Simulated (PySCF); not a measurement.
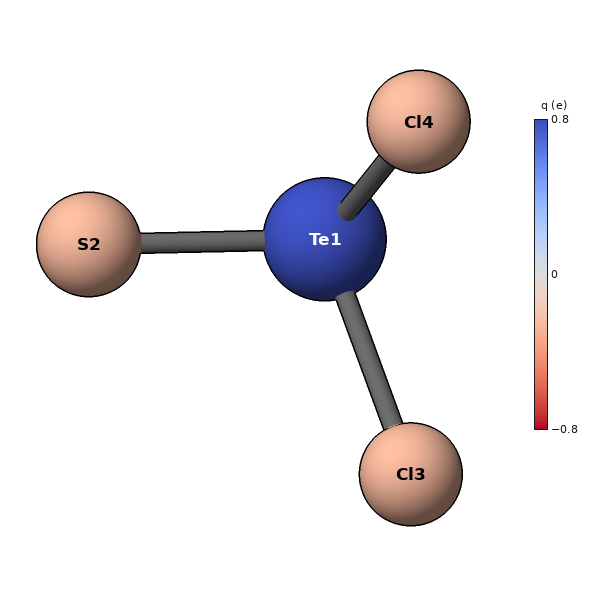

Atoms are coloured by their Mulliken charges. Computed geometry: PBE0/def2-SVP with core potentials optimisation. Properties computed with RKS-based PBE0, Te def2-SVP with ECP28, S def2-SVP, Cl def2-SVP; scalar-relativistic core potentials; density fitting (PySCF 2.14.0).

Give the Mulliken charges atom by atom.

```json
{"atom": "Te1", "value (e)": "0.77"}
{"atom": "S2", "value (e)": "−0.26"}
{"atom": "Cl3", "value (e)": "−0.26"}
{"atom": "Cl4", "value (e)": "−0.26"}
```

Mulliken values depend strongly on the basis set and can even reverse the polarity of a bond.

Time and hardware: the PySCF run behind this (4 atoms in its input) took 33 s of wall time on 2 threads of Arm Neoverse V2. The host was shared with other jobs.
